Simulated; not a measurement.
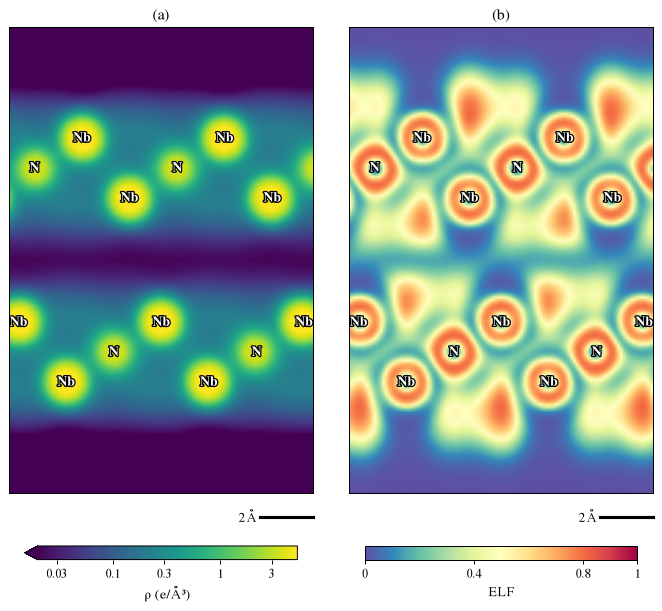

Nb2N (slab). (a) valence pseudo-density; (b) ELF on the (110) plane of the calculation cell, a cut from vacuum to vacuum.

A point of a scan over the structure, not its minimum; not relaxed (largest force 0.5 eV/Å); PAW files of the earlier set (soft_1).

Method: DFT PBE+D3(BJ), scalar-relativistic, plane waves, PAW.

In a PAW calculation such maps are meaningful between the atoms, not at the nuclei.

```
CELL_PARAMETERS angstrom
3.11495 0.00000 0.00000
-1.55748 2.69763 0.00000
0.00000 0.00000 22.02894
ATOMIC_POSITIONS crystal
Nb 0.33333 0.66667 0.30707
Nb 0.66667 0.33333 0.20428
N 0.00000 0.00000 0.25567
Nb 0.77778 0.22222 0.62322
Nb 0.11111 0.88889 0.52043
N 0.44444 0.55556 0.57183
```

What do the fields say about this system?

The section cuts through Nb and N sites.
Nb–N (2.13 Å): ρ at the midpoint is about 0.67 e/Å³; the ELF peaks at about 0.80 in the valence shell of N, 0.6 Å from its nucleus, and drops to about 0.20 between the two atoms: no localised pair shows between them.
Nb–Nb (2.89 Å): ρ is about 0.3 e/Å³ halfway; the ELF is about 0.25 at the midpoint (no shared electron pair shows on this line).
The density dies away to nearly zero in the vacuum.
The features right at Nb lie inside the PAW spheres, where the map follows smoothed inner orbitals and isn't to be read closely.

Time and hardware: the PBE+D3(BJ) single point behind this (6 atoms in its input) needed 18 s on one thread of Intel Xeon 6975P-C (Granite Rapids), with a peak memory of 0.52 GiB. Launch command: `dft run input.yaml --threads 1 --pin off --max-ram 3072MiB --backend cpu --events-out ev --progress --plain --runs-dir out`. The host was shared with other jobs. The program was a development build.
